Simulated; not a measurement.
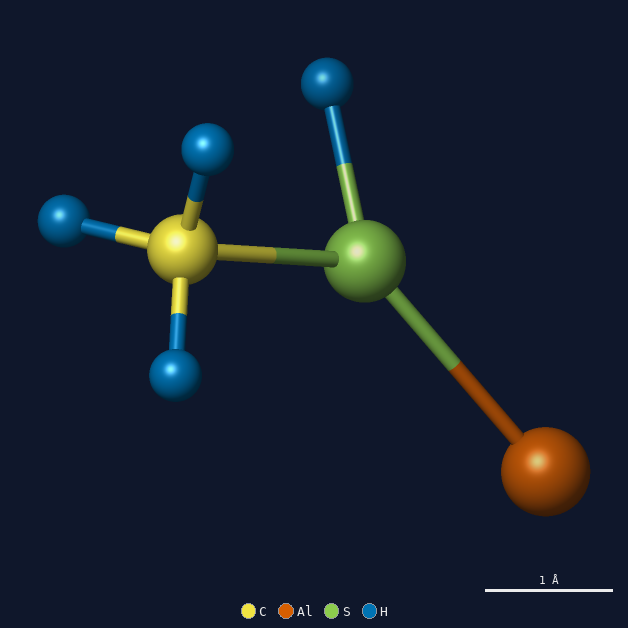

Starting geometry of the run.

The calculation was set up as follows.

```yaml
crystal:
  periodic: [false, false, false]
  atoms:
    - {symbol: C, position_ang: [-0.678577, 0.496594, -0.248784]}
    - {symbol: Al, position_ang: [0.942287, -2.244308, 1.812568]}
    - {symbol: S, position_ang: [0.780149, -0.579380, 0.293569]}
    - {symbol: H, position_ang: [-0.449688, 1.564417, -0.042625]}
    - {symbol: H, position_ang: [-1.547975, 0.156627, 0.348041]}
    - {symbol: H, position_ang: [-0.862842, 0.352446, -1.335299]}
    - {symbol: H, position_ang: [1.610125, 0.166189, -0.676862]}
basis:
  gaussian: {orbitals: def2-TZVPD}
total_charge: -1
hamiltonian: {xc: pbe0, dispersion: d4}
relax: {f_tol: 0.005, max_steps: 200}
```

It was started with:

```sh
dft run in.yaml --threads 2 --pin off --events-out ev --progress --plain --max-ram 4352MiB
```

Output (its end):

```
mean field -18525.83034324 eV, -680.8117078551 hartree, gradient 2.3e-5 eV, S^2 0.000000; 1 other end points of the search recorded, 0 dependent functions left out
the calculation of the forces begins
reference -18525.83037551 eV, -680.8117090413 hartree; 20, 20 occupied and 142, 142 virtual orbitals, 987 factors
Total energy: -18525.98539298 eV, -680.8174058283 hartree
Atom 0 at    -0.672908     0.496782    -0.250903 Å, force    -0.000105     0.000960    -0.000947 eV/Å
Atom 1 at     0.961503    -2.216787     1.779505 Å, force    -0.000090    -0.001466     0.001333 eV/Å
Atom 2 at     0.753266    -0.559045     0.283251 Å, force     0.002621     0.001334    -0.002051 eV/Å
Atom 3 at    -0.446397     1.548425    -0.046127 Å, force    -0.000512    -0.000133     0.000504 eV/Å
Atom 4 at    -1.529649     0.162459     0.337601 Å, force    -0.000648     0.000481    -0.000234 eV/Å
Atom 5 at    -0.854864     0.351564    -1.320974 Å, force    -0.000741    -0.000428     0.000405 eV/Å
Atom 6 at     1.582529     0.129188    -0.631744 Å, force    -0.000526    -0.000748     0.000990 eV/Å
Dipole moment:    -0.251853     0.644217    -0.525602 e Å
```

Run time: the PBE0-D4/def2-TZVPD run behind this (7 atoms in its input) needed 33 s on 2 threads of Intel Xeon Platinum 8259CL. The host was shared with other jobs. The program was a development build.
